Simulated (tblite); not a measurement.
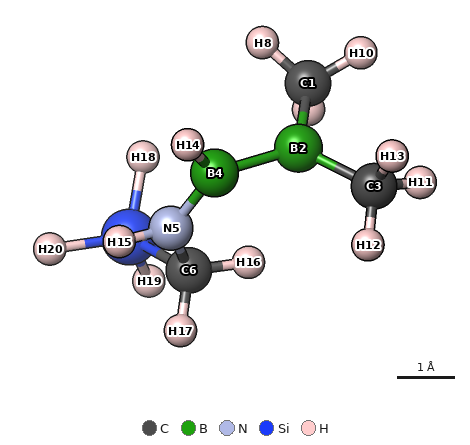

**Figure 1.** The input geometry (ball-and-stick view, seen at a tilt; atoms are numbered from 1 in the order of the input).

**Frequency calculation, with input and output: C3H13B2NSi**

System: C3H13B2NSi.
Method: GFN2-xTB harmonic vibrations, gas phase (tblite 0.8.0).

It belongs to a series of runs on one base structure; here: BH inserted into a B-N bond.

Input
```
{"job": {"kind": "ir", "xc": "GFN2-xTB", "basis": "xTB"}, "charge": 0, "multiplicity": 1}
C     -1.551759     0.692607     1.396870
B     -1.443394    -0.075634     0.011788
C     -2.211781    -1.461832    -0.067151
B     -0.606191     0.553813    -1.280533
N      0.738745     0.307550    -1.494843
C      1.620015    -0.471071    -0.643979
Si     2.806532     0.665943     0.329987
H     -1.424357     1.770719     1.319100
H     -0.749085     0.333432     2.044084
H     -2.482513     0.498477     1.928474
H     -2.357429    -1.942055     0.899650
H     -1.755817    -2.185398    -0.740964
H     -3.207715    -1.261703    -0.466118
H     -1.117336     1.246567    -2.092654
H      1.240283     0.720347    -2.268675
H      0.998297    -1.048233     0.042560
H      2.179120    -1.190940    -1.253188
H      2.019297     1.593165     1.139617
H      3.679668    -0.154696     1.171991
H      3.620271     1.419620    -0.629960
```

The first line tells a small driver script what to run in tblite; the rest is the geometry in Å.

Run on 1 CPU thread, shared host.

Launch command:
```bash
OMP_NUM_THREADS=1 python <driver script> task.json out
```

Log
```
mode    cm-1     km/mol
  1      39.7      0.05
  2      40.8      0.04
  3      64.8      0.61
  4      92.2      0.41
  5     109.1      0.89
  6     112.5      1.69
  7     125.8      0.98
  8     224.2      0.19
  9     293.6      0.12
 10     313.3      0.07
 11     367.2      6.89
 12     482.5      2.74
 13     503.9     32.60
 14     539.5     48.90
 15     616.3      8.36
 16     628.6      6.62
 17     704.8      0.58
 18     731.1     23.52
 19     765.2     82.36
 20     781.4     29.70
 21     788.6    301.07
 22     792.8    339.77
 23     809.4    257.10
 24     836.7     58.68
 25     859.2     11.48
 26     867.8      7.36
 27     949.3     12.54
 28    1080.6     75.03
 29    1091.0     90.73
 30    1125.5     30.69
 31    1176.3     18.79
 32    1260.0      2.80
 33    1332.4     28.39
 34    1377.9     19.16
 35    1384.6      7.96
 36    1452.2     79.29
 37    1464.9      5.16
 38    1490.0      3.37
 39    1491.7      1.07
 40    1504.5      3.24
 41    1508.6      1.09
 42    2240.4    325.30
 43    2259.5    315.81
 44    2290.8    262.64
 45    2510.4    229.22
 46    2901.5     69.73
 47    2977.1     24.16
 48    2979.8     25.01
 49    2987.1     46.97
 50    3003.7      8.20
 51    3009.4    104.59
 52    3017.7     29.91
 53    3021.6     37.50
 54    3412.1      8.06
```

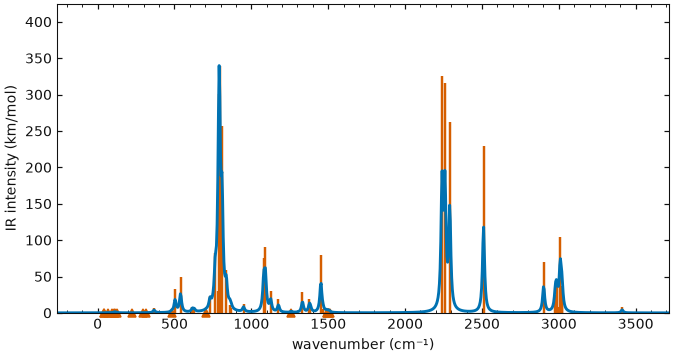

**Figure 2.** Harmonic infrared spectrum, unscaled: sticks (degenerate modes added up, dark ones marked on the axis) with a Lorentzian envelope of 16 cm⁻¹ full width, scaled to the tallest stick. 54 modes from 40 to 3412 cm⁻¹, none imaginary. The strongest line is at 793 cm⁻¹ (340 km/mol).

Key numbers

- outcome: converged
- total energy: −548.5936 eV
- zero-point energy: 98.3430 kcal/mol
- wall time: 1.9 s
- peak memory: 0.18 GiB

Hardware used: one thread of Intel Xeon at 2.7 GHz. The machine was shared with other jobs.
